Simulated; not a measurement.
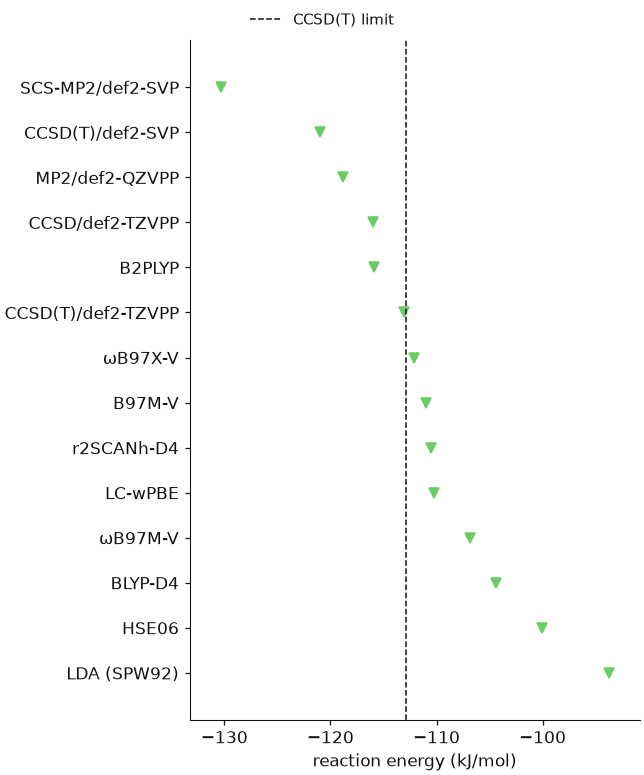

Electronic reaction energy of C₂H₇BZn (C[B](C)[ZnH]) + CH₆OSi (C[SiH2]O) → CH₆OSiZn (C[SiH2][O][ZnH]) + C₂H₇B (CBC) (SMILES in brackets) at several levels (functionals in def2-TZVPP unless a basis is named), isolated molecules at PBE0-D4 triple-zeta geometries, minima by their frequencies, no zero-point or thermal terms. The line is frozen-core CCSD(T) at the basis limit (MP2 extrapolated from triple and quadruple zeta, plus CCSD(T) less MP2 in a smaller set). Choice of cores on heavy atoms: Zn/Cu 3s3p. B2PLYP holds a correlation term that converges slowly with the basis, so part of the distance to the limit is basis error. No dispersion term is added to B2PLYP, LC-wPBE and HSE06. The distance of SCS-MP2/def2-SVP, CCSD(T)/def2-SVP, MP2/def2-QZVPP, CCSD/def2-TZVPP and CCSD(T)/def2-TZVPP to the limit includes basis error.

### Which level comes closest to the line (CCSD(T) limit), and which misses most?

Closest CCSD(T)/def2-TZVPP (−113.1 kJ/mol), against −112.9 kJ/mol; farthest LDA (SPW92) (−93.8 kJ/mol).

### Give the values.

| level | kJ/mol | less CCSD(T) limit |
| --- | --- | --- |
| SCS-MP2/def2-SVP | −130.3 | −17.5 |
| CCSD(T)/def2-SVP | −121.0 | −8.1 |
| MP2/def2-QZVPP | −118.8 | −5.9 |
| CCSD/def2-TZVPP | −116.0 | −3.1 |
| B2PLYP | −115.9 | −3.0 |
| CCSD(T)/def2-TZVPP | −113.1 | −0.2 |
| ωB97X-V | −112.1 | 0.7 |
| B97M-V | −111.0 | 1.9 |
| r2SCANh-D4 | −110.5 | 2.3 |
| LC-wPBE | −110.2 | 2.7 |
| ωB97M-V | −106.8 | 6.0 |
| BLYP-D4 | −104.4 | 8.5 |
| HSE06 | −100.0 | 12.8 |
| LDA (SPW92) | −93.8 | 19.1 |
| CCSD(T) limit | −112.9 | 0.0 |

Caveats: no scalar relativity up to krypton; one conformer of each flexible molecule.
